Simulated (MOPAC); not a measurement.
# C3H7O (SMILES CC(C)[O]): PM3

What is the vertical ionisation energy of C3H7O at PM3? 

The calculation is run with MOPAC 23.2.5.

11 further runs of the same task are left out: 1 that didn't finish, 10 set aside as unsound or not needed.

## Step 1: The structure to begin with

C3H7O has 11 atoms, charge 0, and is taken as a doublet. SMILES: `CC(C)[O]`. The shape was relaxed beforehand at PM3.

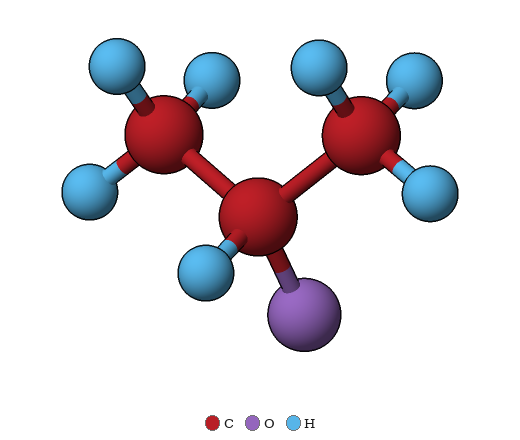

The structure, seen from a chosen angle (carbon red, oxygen purple, hydrogen blue).

## Step 2: The harmonic vibrations at PM3

Contents of job.mop:

```
THERMO UHF DOUBLET FORCE PM3 AUX(PRECISION=6) THREADS=1
C3H7O

C     -0.265960 1     1.079288 1    -0.662184 1
C     -0.464071 1    -0.352902 1    -0.159913 1
C      0.667331 1    -0.773387 1     0.781363 1
O     -0.700668 1    -1.237235 1    -1.142126 1
H     -1.069082 1     1.389339 1    -1.342509 1
H     -0.246529 1     1.783768 1     0.178517 1
H      0.682978 1     1.183384 1    -1.204044 1
H     -1.456020 1    -0.435127 1     0.375700 1
H      1.643262 1    -0.713633 1     0.282368 1
H      0.542124 1    -1.803770 1     1.137210 1
H      0.703534 1    -0.116324 1     1.659079 1
```

Command:

```bash
$ mopac job.mop
```

job.out:

```text
MOPAC v23.2.5
PM3 CALCULATION RESULTS

 *  PM3        - The PM3 Hamiltonian to be used
 *  DOUBLET    - SPIN STATE DEFINED AS A DOUBLET
 *  UHF        - UNRESTRICTED HARTREE-FOCK CALCULATION
 *  FORCE      - FORCE CALCULATION SPECIFIED
 *  THREADS=1  - MULTI-THREADING NOT USED
 *  AUX        - OUTPUT AUXILIARY INFORMATION
 *  THERMO     - THERMODYNAMIC QUANTITIES TO BE CALCULATED
THERMO UHF DOUBLET FORCE PM3 AUX(PRECISION=6) THREADS=1
 C3H7O

   ATOM   CHEMICAL          X               Y               Z
  NUMBER   SYMBOL      (ANGSTROMS)     (ANGSTROMS)     (ANGSTROMS)

     1       C         -0.26596000  *   1.07928800  *  -0.66218400  *
     2       C         -0.46407100  *  -0.35290200  *  -0.15991300  *
     3       C          0.66733100  *  -0.77338700  *   0.78136300  *
[... 7 lines of this table left out ...]
    11       H          0.70353400  *  -0.11632400  *   1.65907900  *

          CARTESIAN COORDINATES

    NO.       ATOM           X           Y           Z

     1         C         -0.2660      1.0793     -0.6622
     2         C         -0.4641     -0.3529     -0.1599
     3         C          0.6673     -0.7734      0.7814
[... 7 lines of this table left out ...]
    11         H          0.7035     -0.1163      1.6591

           Empirical Formula: C3 H7 O  =    11 atoms

      MOLECULAR POINT GROUP   :   Cs

 DOUBLET STATE CALCULATION

          UHF CALCULATION, NO. OF ALPHA ELECTRONS =   13
                           NO. OF BETA  ELECTRONS =   12

          HEAT OF FORMATION =     -20.913059 KCALS/MOLE

          CARTESIAN COORDINATE DERIVATIVES

   NUMBER  ATOM         X            Y            Z

     1       C      0.038856    -0.000606    -0.026286
     2       C     -0.007135     0.001920    -0.068319
     3       C     -0.001380    -0.011703     0.005374
[... 7 lines of this table left out ...]
    11       H     -0.005958     0.017526     0.023852

 DIPOLE           X         Y         Z       TOTAL
 POINT-CHG.    -0.560     0.820     1.232     1.583
 HYBRID        -0.121     0.177     0.232     0.316
 SUM           -0.681     0.997     1.464     1.898

          GRADIENT NORM =   0.13492

          MOLECULAR WEIGHT =   59.09

          ROTATIONAL CONSTANTS IN CM(-1)

          A =    0.30720550   B =    0.27472168   C =    0.16388773

           PRINCIPAL MOMENTS OF INERTIA IN UNITS OF 10**(-40)*GRAM-CM**2

          A =       91.1206   B =      101.8950   C =      170.8044

          ORIENTATION OF MOLECULE IN FORCE CALCULATION

    NO.       ATOM         X         Y         Z

     1          C      -1.4210   -0.1604    0.2414
     2          C       0.1096   -0.1604    0.2414
     3          C       0.6655    1.2658    0.2414
[... 7 lines of this table left out ...]
    11          H       0.3340    1.8093    1.1348

    FIRST DERIVATIVES WILL BE USED IN THE CALCULATION OF SECOND DERIVATIVES

          ESTIMATED TIME TO COMPLETE CALCULATION =        0.52 SECONDS

    FOR POINT-GROUP Cs   THERE ARE   2 UNIQUE SYMMETRY FUNCTIONS.

 STEP:   1 TIME =     0.00 SECS, INTEGRAL =      0.00 TIME LEFT: 172799.99
 STEP:   2 TIME =     0.01 SECS, INTEGRAL =      0.01 TIME LEFT: 172799.98
 STEP:   3 TIME =     0.01 SECS, INTEGRAL =      0.02 TIME LEFT: 172799.98
 STEP:   4 TIME =     0.01 SECS, INTEGRAL =      0.02 TIME LEFT: 172799.97
 STEP:   5 TIME =     0.02 SECS, INTEGRAL =      0.04 TIME LEFT: 172799.95
 STEP:   6 TIME =     0.00 SECS, INTEGRAL =      0.04 TIME LEFT: 172799.95
 STEP:   7                       INTEGRAL =      0.04 TIME LEFT: 172799.95
 STEP:   8                       INTEGRAL =      0.04 TIME LEFT: 172799.95
 STEP:   9                       INTEGRAL =      0.04 TIME LEFT: 172799.95
 STEP:  10 TIME =     0.01 SECS, INTEGRAL =      0.05 TIME LEFT: 172799.95
 STEP:  11 TIME =     0.02 SECS, INTEGRAL =      0.06 TIME LEFT: 172799.93
 STEP:  12 TIME =     0.00 SECS, INTEGRAL =      0.06 TIME LEFT: 172799.93
 STEP:  13 TIME =     0.01 SECS, INTEGRAL =      0.07 TIME LEFT: 172799.92
 STEP:  14 TIME =     0.00 SECS, INTEGRAL =      0.07 TIME LEFT: 172799.92
 STEP:  15 TIME =     0.01 SECS, INTEGRAL =      0.08 TIME LEFT: 172799.91
 STEP:  16 TIME =     0.00 SECS, INTEGRAL =      0.08 TIME LEFT: 172799.91
 STEP:  17 TIME =     0.01 SECS, INTEGRAL =      0.09 TIME LEFT: 172799.91
 STEP:  18 TIME =     0.00 SECS, INTEGRAL =      0.09 TIME LEFT: 172799.91
 STEP:  19 TIME =     0.00 SECS, INTEGRAL =      0.09 TIME LEFT: 172799.91
 STEP:  20 TIME =     0.01 SECS, INTEGRAL =      0.09 TIME LEFT: 172799.90
 STEP:  21 TIME =     0.00 SECS, INTEGRAL =      0.09 TIME LEFT: 172799.90
 STEP:  22 TIME =     0.01 SECS, INTEGRAL =      0.10 TIME LEFT: 172799.89
 STEP:  23 TIME =     0.00 SECS, INTEGRAL =      0.10 TIME LEFT: 172799.89
 STEP:  24 TIME =     0.01 SECS, INTEGRAL =      0.11 TIME LEFT: 172799.88
 STEP:  25                       INTEGRAL =      0.11 TIME LEFT: 172799.88
 STEP:  26                       INTEGRAL =      0.11 TIME LEFT: 172799.88
 STEP:  27                       INTEGRAL =      0.11 TIME LEFT: 172799.88
 STEP:  28                       INTEGRAL =      0.11 TIME LEFT: 172799.88
 STEP:  29                       INTEGRAL =      0.11 TIME LEFT: 172799.88
 STEP:  30                       INTEGRAL =      0.11 TIME LEFT: 172799.88
 STEP:  31                       INTEGRAL =      0.11 TIME LEFT: 172799.88
 STEP:  32                       INTEGRAL =      0.11 TIME LEFT: 172799.88
 STEP:  33                       INTEGRAL =      0.11 TIME LEFT: 172799.88

(To convert to Hartree/Bohr^2, multiply by (10^(-21) x N x a0^2)/(4.184 x 627.51) =  0.0642)

           FORCE MATRIX IN MILLIDYNES/ANGSTROM

[... 17 lines left out ...]
          HEAT OF FORMATION =     -20.913059 KCALS/MOLE
[... 45 lines left out ...]
           MASS-WEIGHTED COORDINATE ANALYSIS (NORMAL COORDINATES)
[... 45 lines left out ...]
 TRANSITION DIPOLE   0.0042         C  1 -- H  6         +16.7% (312.2%)      2.0%
[... 7 lines left out ...]
 TRANSITION DIPOLE   0.0317         C  3 -- H 10         +17.0% (263.3%)      0.4%
[... 7 lines left out ...]
 TRANSITION DIPOLE   0.0460         C  1 -- C  2         +16.8% (162.0%)      0.0%
[... 7 lines left out ...]
 TRANSITION DIPOLE   0.3582         C  2 -- C  3         +12.6% ( 96.3%)      1.0%
[... 7 lines left out ...]
 TRANSITION DIPOLE   0.3284         C  2 -- C  3         +21.4% (135.4%)      0.1%
[... 7 lines left out ...]
 TRANSITION DIPOLE   0.0570         C  1 -- C  2         +15.0% ( 68.1%)     98.4%
[... 7 lines left out ...]
 TRANSITION DIPOLE   0.0989         C  3 -- H  9         +18.0% ( 59.1%)      9.6%
[... 7 lines left out ...]
 TRANSITION DIPOLE   0.0142         C  3 -- H 11         +19.0% ( 63.6%)     21.4%
[... 7 lines left out ...]
 TRANSITION DIPOLE   0.1115         C  3 -- H 11         +18.0% ( 57.7%)     10.8%
[... 7 lines left out ...]
 TRANSITION DIPOLE   0.1544         C  2 -- C  3          +7.8% ( 32.3%)     73.3%
[... 7 lines left out ...]
 TRANSITION DIPOLE   0.3137         C  2 -- C  3         +16.0% ( 54.6%)     16.7%
[... 7 lines left out ...]
 TRANSITION DIPOLE   0.1103         C  2 -- O  4          +4.6% ( 22.1%)     97.8%
[... 7 lines left out ...]
 TRANSITION DIPOLE   0.3598         C  1 -- C  2         +22.8% ( 72.7%)     69.0%
[... 7 lines left out ...]
 TRANSITION DIPOLE   0.0269         C  1 -- H  7         +14.1% ( 41.1%)      4.3%
[... 7 lines left out ...]
 TRANSITION DIPOLE   0.1023         C  3 -- H  9         +13.9% ( 43.7%)      2.7%
[... 7 lines left out ...]
 TRANSITION DIPOLE   0.0118         C  1 -- H  6         +21.5% ( 40.1%)      1.6%
[... 5 lines left out ...]
 VIBRATION         17    9A'          ATOM PAIR      ENERGY CONTRIBUTION    RADIAL
 FREQUENCY          1403.25         C  3 -- H 11         +25.7% ( 44.2%)      0.5%
 TRANSITION DIPOLE   0.0965         C  1 -- H  6         +25.7% ( 44.2%)      0.4%
 TRAVEL (Ang.)       0.4695         C  1 -- H  5         +15.5% ( 34.4%)      6.9%
 REDUCED MASS        0.2180         C  3 -- H 10         +15.5% ( 34.4%)      6.5%
 EFFECTIVE MASS      1.6480
 FORCE CONSTANT      0.2529

 VIBRATION         18    9A"          ATOM PAIR      ENERGY CONTRIBUTION    RADIAL
 FREQUENCY          1406.09         C  3 -- H  9         +25.9% ( 44.4%)      0.1%
 TRANSITION DIPOLE   0.0702         C  1 -- H  7         +25.9% ( 44.4%)      0.0%
 TRAVEL (Ang.)       0.4794         C  1 -- H  6         +11.7% ( 29.9%)     12.2%
 REDUCED MASS        0.2086         C  3 -- H 11         +11.7% ( 29.9%)     11.8%
 EFFECTIVE MASS      1.6148
 FORCE CONSTANT      0.2430

 VIBRATION         19   10A'          ATOM PAIR      ENERGY CONTRIBUTION    RADIAL
 FREQUENCY          1408.22         C  1 -- H  7         +22.3% ( 42.8%)      0.2%
 TRANSITION DIPOLE   0.1395         C  3 -- H  9         +22.3% ( 42.8%)      0.1%
 TRAVEL (Ang.)       0.4823         C  3 -- H 10         +14.8% ( 34.9%)      3.2%
 REDUCED MASS        0.2058         C  1 -- H  5         +14.8% ( 34.9%)      2.9%
 EFFECTIVE MASS      1.9235
 FORCE CONSTANT      0.2405

 VIBRATION         20   11A'          ATOM PAIR      ENERGY CONTRIBUTION    RADIAL
 FREQUENCY          1433.97         C  2 -- O  4         +33.5% ( 86.8%)     98.3%
 TRANSITION DIPOLE   0.5535         C  1 -- C  2         +19.6% ( 66.5%)     33.0%
 TRAVEL (Ang.)       0.0975         C  2 -- C  3         +19.6% ( 66.5%)     32.9%
 REDUCED MASS        4.9434         C  2 -- H  8         +19.5% ( 66.3%)      0.0%
 EFFECTIVE MASS     11.1064
 FORCE CONSTANT      5.9891

 VIBRATION         21   12A'          ATOM PAIR      ENERGY CONTRIBUTION    RADIAL
 FREQUENCY          2818.26         C  2 -- H  8         +97.9% ( 99.7%)     99.8%
 TRANSITION DIPOLE   0.2331         C  2 -- O  4          +0.7% (  8.4%)      2.2%
 TRAVEL (Ang.)       0.1605         C  2 -- C  3          +0.7% (  8.3%)     12.9%
 REDUCED MASS        0.9287         C  1 -- C  2          +0.7% (  8.3%)     13.0%
 EFFECTIVE MASS      1.3520
 FORCE CONSTANT      4.3459

 VIBRATION         22   13A'          ATOM PAIR      ENERGY CONTRIBUTION    RADIAL
 FREQUENCY          3087.66         C  3 -- H  9         +32.5% ( 58.8%)     98.8%
 TRANSITION DIPOLE   0.1136         C  1 -- H  7         +32.5% ( 58.8%)     98.9%
 TRAVEL (Ang.)       0.2902         C  3 -- H 11         +11.9% ( 35.6%)     90.1%
 REDUCED MASS        0.2593         C  1 -- H  6         +11.9% ( 35.5%)     89.7%
 EFFECTIVE MASS      1.5065
 FORCE CONSTANT      1.4566

 VIBRATION         23   10A"          ATOM PAIR      ENERGY CONTRIBUTION    RADIAL
 FREQUENCY          3088.16         C  1 -- H  7         +32.9% ( 59.2%)     98.9%
 TRANSITION DIPOLE   0.0366         C  3 -- H  9         +32.9% ( 59.2%)     98.9%
 TRAVEL (Ang.)       0.2906         C  1 -- H  5          +8.6% ( 30.3%)     84.7%
 REDUCED MASS        0.2585         C  3 -- H 10          +8.6% ( 30.2%)     84.2%
 EFFECTIVE MASS      1.5008
 FORCE CONSTANT      1.4527

 VIBRATION         24   11A"          ATOM PAIR      ENERGY CONTRIBUTION    RADIAL
 FREQUENCY          3093.55         C  3 -- H 11         +25.3% ( 51.9%)     97.1%
 TRANSITION DIPOLE   0.0736         C  1 -- H  6         +25.3% ( 51.9%)     97.3%
 TRAVEL (Ang.)       0.2923         C  3 -- H 10         +23.7% ( 50.2%)     97.1%
 REDUCED MASS        0.2552         C  1 -- H  5         +23.7% ( 50.2%)     96.9%
 EFFECTIVE MASS      1.5046
 FORCE CONSTANT      1.4388

 VIBRATION         25   14A'          ATOM PAIR      ENERGY CONTRIBUTION    RADIAL
 FREQUENCY          3094.39         C  1 -- H  5         +26.8% ( 53.4%)     97.9%
 TRANSITION DIPOLE   0.0942         C  3 -- H 10         +26.8% ( 53.4%)     98.0%
 TRAVEL (Ang.)       0.2937         C  1 -- H  6         +21.5% ( 47.9%)     96.0%
 REDUCED MASS        0.2526         C  3 -- H 11         +21.5% ( 47.9%)     95.7%
 EFFECTIVE MASS      1.5164
 FORCE CONSTANT      1.4251

 VIBRATION         26   15A'          ATOM PAIR      ENERGY CONTRIBUTION    RADIAL
 FREQUENCY          3185.23         C  3 -- H 10         +17.9% ( 40.8%)     97.3%
 TRANSITION DIPOLE   0.0395         C  1 -- H  5         +17.7% ( 40.5%)     97.4%
 TRAVEL (Ang.)       0.3594         C  3 -- H 11         +16.2% ( 38.8%)     96.9%
 REDUCED MASS        0.1639         C  1 -- H  6         +16.1% ( 38.6%)     96.9%
 EFFECTIVE MASS      1.1340         C  3 -- H  9         +16.0% ( 38.5%)     96.8%
 FORCE CONSTANT      0.9798         C  1 -- H  7         +15.8% ( 38.3%)     96.8%

 VIBRATION         27   12A"          ATOM PAIR      ENERGY CONTRIBUTION    RADIAL
 FREQUENCY          3186.16         C  1 -- H  5         +17.6% ( 40.3%)     97.3%
 TRANSITION DIPOLE   0.1020         C  3 -- H 10         +17.4% ( 40.1%)     97.2%
 TRAVEL (Ang.)       0.3595         C  1 -- H  6         +16.3% ( 38.9%)     97.0%
 REDUCED MASS        0.1637         C  1 -- H  7         +16.2% ( 38.8%)     97.0%
 EFFECTIVE MASS      1.1308         C  3 -- H 11         +16.2% ( 38.7%)     97.1%
 FORCE CONSTANT      0.9793         C  3 -- H  9         +16.1% ( 38.6%)     97.0%

      SYMMETRY NUMBER FOR POINT-GROUP Cs  =  1

          SYSTEM IS A GROUND STATE

 C3H7O

          MOLECULE IS NOT LINEAR

          THERE ARE 27 GENUINE VIBRATIONS IN THIS SYSTEM
          THIS THERMODYNAMICS CALCULATION IS LIMITED TO
          MOLECULES WHICH HAVE NO INTERNAL ROTATIONS

                    CALCULATED THERMODYNAMIC PROPERTIES
                                          *
   TEMP. (K)   PARTITION FUNCTION   H.O.F.    ENTHALPY  HEAT CAPACITY ENTROPY
                                   KCAL/MOL   CAL/MOLE    CAL/K/MOL  CAL/K/MOL

 298.00  VIB.     0.5823D+01                  1511.4048    11.3808     8.5730
         ROT.     0.4492D+05                   888.2803     2.9808    24.2692
         INT.     0.2616D+06                  2399.6851    14.3616    32.8422
[... 127 lines of this table left out ...]
         TOT.                      -18.676    6117.2377    24.5341    77.4081

   *: NOTE: HEATS OF FORMATION ARE RELATIVE TO THE
            ELEMENTS IN THEIR STANDARD STATE AT 298K
              (=  Standard Enthalpy of Formation).

            Hvib:  Zero-point energy is not included.
                   frequencies of less than zero cm-1 are not included.
            Hrot = (3/2)RT
            Htra = (3/2)RT + pV = (5/2)RT

            Heat capacity is Cp, not Cv

           FORCE CONSTANT IN CARTESIAN COORDINATES (Millidynes/A)

    ATOM   CHEMICAL       X               Y               Z
   NUMBER   SYMBOL  FORCE CONSTANT  FORCE CONSTANT  FORCE CONSTANT

      1       C        7.787273        8.453646        8.283002
      2       C        8.004155        8.629514        7.035819
      3       C        8.387265        7.853654        8.283002
[... 7 lines of this table left out ...]
     11       H        1.151186        1.797931        3.838920

 *                    *
 * JOB ENDED NORMALLY *
 *                    *

 TOTAL JOB TIME:             0.14 SECONDS

 == MOPAC DONE ==
```

Wall time 0.16 s (1 thread of AMD EPYC 9R45 (Zen 5), shared host).

[end of part 1 of 2]
